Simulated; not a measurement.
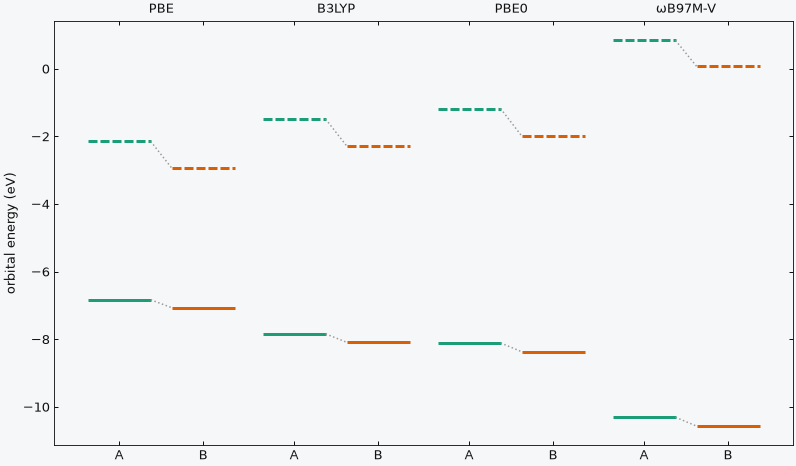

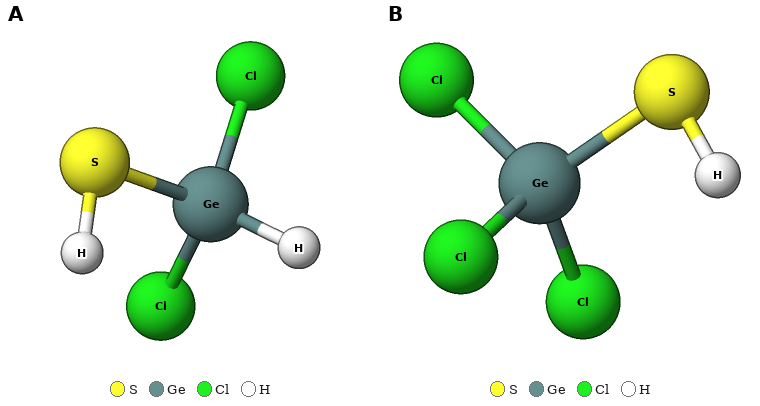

One change: A, GeH₂SCl₂ (SMILES [SH][GeH]([Cl])[Cl]), becomes B, GeHSCl₃ (SMILES [SH][Ge]([Cl])([Cl])[Cl]). H on Ge is replaced by Cl. HOMO (solid) and LUMO (dashed) computed in def2-TZVPP at PBE0-D4/def2-TZVP geometries, both minima by their frequencies, gas phase. Empty levels above zero depend strongly on the basis.

Q: What does the change do to HOMO and LUMO?

A: PBE: the HOMO falls by 0.23 eV, the LUMO falls by 0.79 eV, and the separation goes from 4.68 to 4.13 eV. B3LYP: the HOMO falls by 0.25 eV, the LUMO falls by 0.79 eV, and the separation goes from 6.35 to 5.81 eV. PBE0: the HOMO falls by 0.26 eV, the LUMO falls by 0.81 eV, and the separation goes from 6.93 to 6.38 eV. ωB97M-V: the HOMO falls by 0.26 eV, the LUMO falls by 0.77 eV, and the separation goes from 11.15 to 10.64 eV.

Q: Do the functionals agree on the effect?

A: They agree on the direction for both levels; the HOMO shift lies between −0.26 and −0.23 eV and the LUMO shift between −0.81 and −0.77 eV, while the separations themselves differ by up to 6.5 eV between functionals.
